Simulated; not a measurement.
# HfN/SiC/Mo, plane by plane

A film of SiC between HfN and Mo, with empty space beyond the electrodes. The atoms were relaxed with PBE.

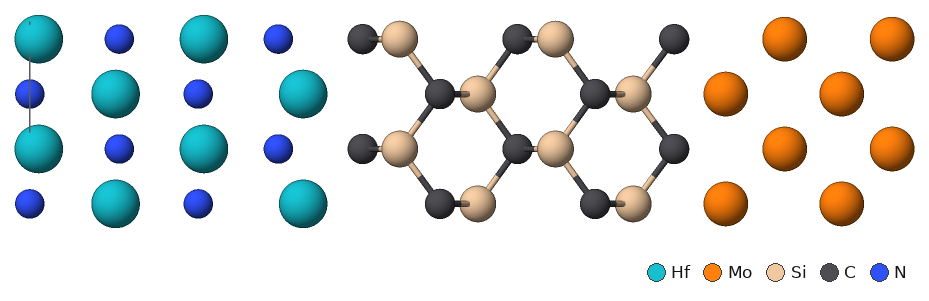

SiC has the zinc-blende structure here. Left to right the picture shows four planes of HfN, nine planes that each hold Si or C, and four planes of Mo. From its first to its last plane the SiC film measures 8.78 Å. Next to it the electrodes' nearest planes stand 2.03 Å away on the left and 1.46 Å on the right. To share one net in the plane, the materials are stretched (+) or compressed (−) along the interface: HfN by −3.3 % and Mo by −1.7 %.

| plane | atoms | distance to the next (Å) |
| --- | --- | --- |
| 1 | 1 N and 1 Hf | 2.34 |
| 2 | 1 N and 1 Hf | 2.36 |
| 3 | 1 N and 1 Hf | 2.53 |
| 4 | 1 N and 1 Hf | 2.03 |
| 5 | 1 C | 1.04 |
| 6 | 1 Si | 1.14 |
| 7 | 1 C | 1.07 |
| 8 | 1 Si | 1.12 |
| 9 | 1 C | 1.07 |
| 10 | 1 Si | 1.12 |
| 11 | 1 C | 1.07 |
| 12 | 1 Si | 1.16 |
| 13 | 1 C | 1.46 |
| 14 | 1 Mo | 1.66 |
| 15 | 1 Mo | 1.61 |
| 16 | 1 Mo | 1.42 |
| 17 | 1 Mo |  |

The run (relaxation of atoms, PBE, Hf4Si4Mo4C5N4, 21 atoms, k-mesh 8×8×1, cutoff 420 eV) took 5.8 min on 4 threads of Intel Xeon Platinum 8375C at 2.90GHz (Ice Lake), shared host.
